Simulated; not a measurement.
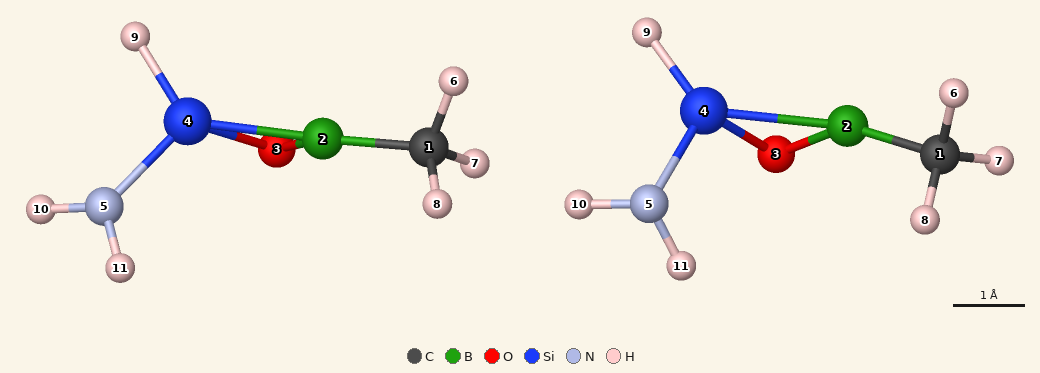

Two geometries of CH6BNOSi, drawn at one scale. One is the start of a relaxation, the other its converged end. The picture is a ball-and-stick view, seen at a tilt.

Computed with RKS B3LYP-D4/def2-SVP. (no spin polarisation; force threshold 0.015 eV/Å; at most 40 steps)

**Which geometry has the lower energy?**

The left one is the relaxed one. The run was meant to prepare an end point of a later path (inversion) calculation, from a guessed geometry; whether the relaxed structure still is that end point isn't judged here. The energy falls by 35.0 kcal/mol in 14 accepted moves (16 points after the start). Largest force component: 4.5 eV/Å at the start, 0.0073 eV/Å at the end. The line search rejected the trial steps at points 7, 9 of the run, counted from 0. H11 moves most after the best rigid fit: 0.70 Å. By element the largest moves are H 0.70 Å, N 0.51 Å, B 0.38 Å, O 0.32 Å, Si 0.26 Å, C 0.16 Å. Some distances before and after: O3–Si4 1.647 → 1.809 Å, B2–Si4 2.042 → 1.921 Å, B2–O3 1.437 → 1.339 Å, C1–H6 1.179 → 1.103 Å. Among the angles between lasting bonds that change: C1–B2–Si4 143.4° → 161.8°, Si4–N5–H10 104.8° → 122.6°, Si4–N5–H11 107.0° → 122.7°. The run took 35 s on 2 threads of AMD EPYC 7R13 Processor (Zen 3), on a shared host, peak memory 0.25 GiB.
